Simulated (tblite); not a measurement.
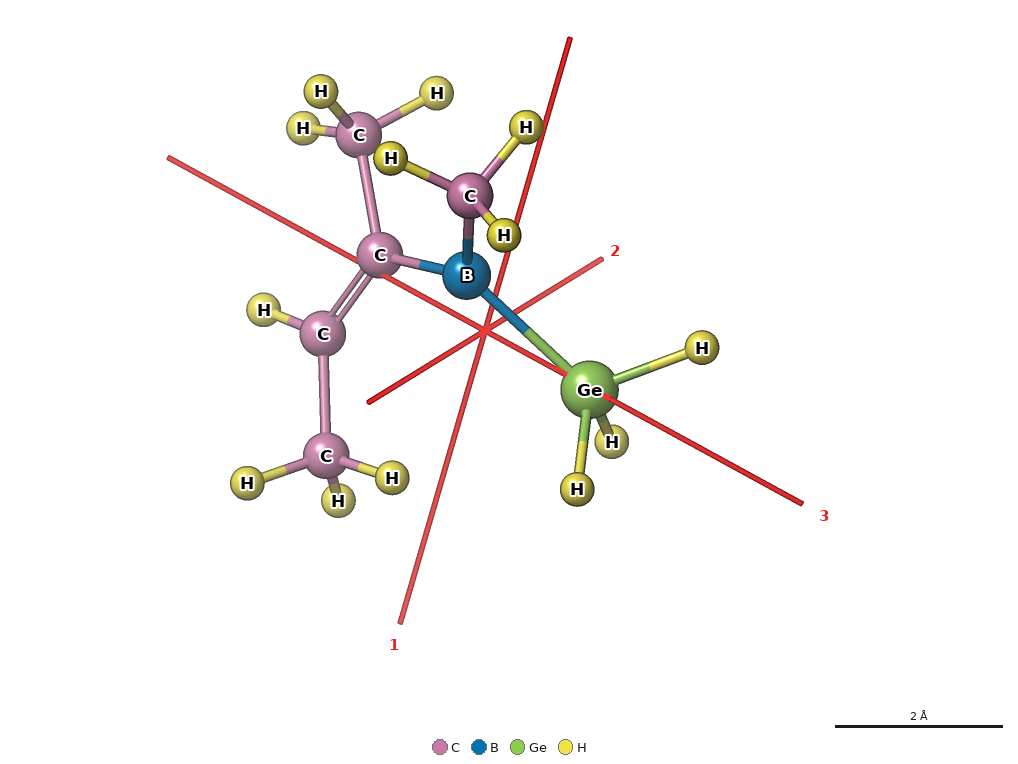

The three principal axes of inertia are drawn and numbered. Atoms fade into the background with distance from the viewer. Computed geometry: GFN2-xTB optimisation. A GFN2-xTB frequency run at this geometry shows a minimum. Masses are those of the most abundant isotopes; constants are for the rigid equilibrium geometry.

### Which line is the a axis (least moment of inertia), which b and which c?

a is line 3, b is line 1, c is line 2; the moments are 245, 445, 609 u Å².

### What kind of rotor is it, and what are its rotational constants in MHz?

An asymmetric top (C1): A = 2063, B = 1135, C = 830 MHz. Ray's parameter κ is −0.50, nearer the prolate limit.

Run time: the GFN2-xTB harmonic vibrations run behind this (20 atoms in its input) took 2.2 s of wall time on one thread of Intel Xeon at 2.5 GHz, with a peak memory of 0.18 GiB. The host was shared with other jobs, which can slow a run.
